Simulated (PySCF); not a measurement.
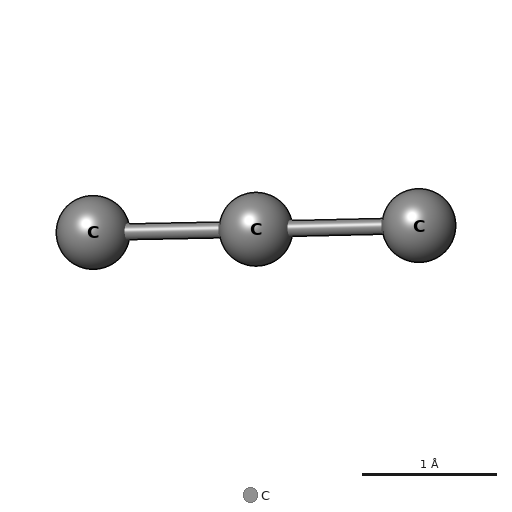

A ball-and-stick model of a molecule.

The computed structure is the end point of a PBE0-D3(BJ)/def2-SVP optimisation. No frequency run is at hand to confirm it as a minimum.

Description:

It has 3 atoms: 3 carbon (C₃). This geometry has D∞h symmetry. All atoms lie on one line. Coordination: 1 C linear.

The parts below concern this one geometry. Atoms keep their numbers from picture to picture.

Geometry

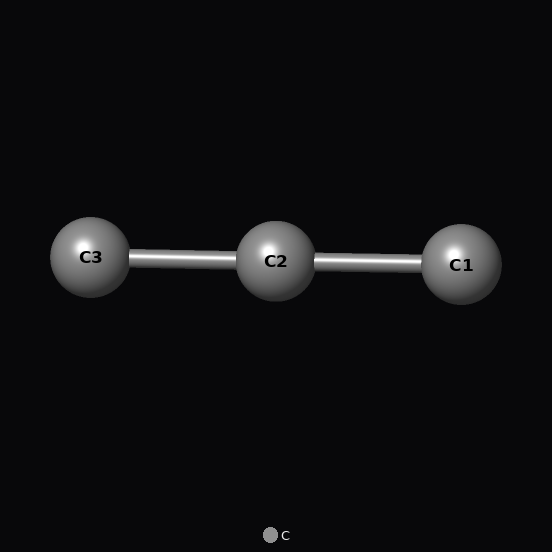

The atoms are numbered. No frequency run is at hand to confirm it as a minimum.

Which atoms are bonded, and how long are the bonds?

```tsv
bond	length (Å)
C1–C2	1.297
C2–C3	1.297
```

Electronic properties

No frequency run is at hand to confirm it as a minimum. Method: PBE0/def2-SVPD, gas phase (PySCF 2.14.0). Excitations: vertical, linear response.

Estimate the HOMO energy (Kohn–Sham orbital).

Answer. −9.57 eV.

What is the lowest vertical singlet excitation?

Answer. 3.24 eV.

What is the HOMO–LUMO gap?

Answer. 4.97 eV.

Give the mean static polarisability at this level.

Answer. 32.8 bohr³.

Charges

The questions are on Mulliken charges. No frequency run is at hand to confirm it as a minimum. Method: PBE0/pcSseg-1 in tetrahydrofuran (IEF-PCM) (PySCF 2.14.0).

Give the Mulliken charges atom by atom.

```tsv
atom	value (e)
C1	0.05
C2	−0.10
C3	0.05
```

NMR shielding

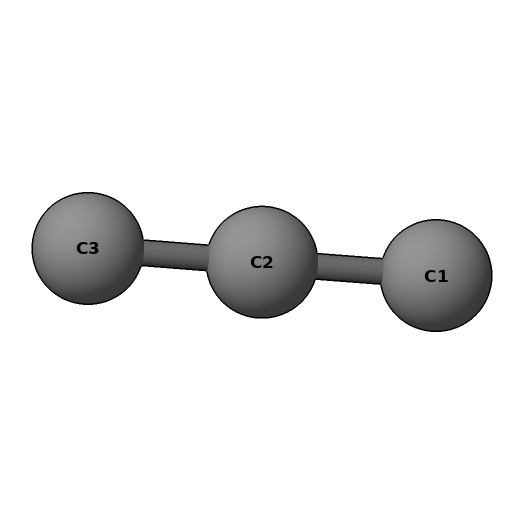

No frequency run is at hand to confirm it as a minimum. Level of theory: GIAO PBE0/pcSseg-1 NMR shielding, non-relativistic, IEF-PCM tetrahydrofuran (PySCF 2.14.0). Principal shieldings σ11 ≤ σ22 ≤ σ33, span Ω = σ33 − σ11, skew κ = 3(σiso − σ22)/Ω.

Which C atom has the most anisotropic shielding?

Answer. C1, C3, with a span of 678 ppm.

Give the shielding tensors of the C atoms.

```json
{"atom": "C1, C3", "σ11": "−409.0", "σ22": "−409.0", "σ33": "268.8", "σiso": "−183.0", "Ω": "677.8", "κ": "1.00"}
{"atom": "C2", "σ11": "−101.8", "σ22": "−101.8", "σ33": "284.5", "σiso": "27.0", "Ω": "386.3", "κ": "1.00"}
```

Shieldings and span in ppm.

Mulliken values depend strongly on the basis set and can even reverse the polarity of a bond.

Wall time of the runs with 3 atoms in the input: TDDFT PBE0/def2-SVPD, 1.8 s; PBE0-D3(BJ)/def2-SVP geometry optimisation, 2.5 s; PBE0/pcSseg-1 NMR shielding, 2.7 s. They ran on one thread (processor not recorded). Each time covers all that its run computed.
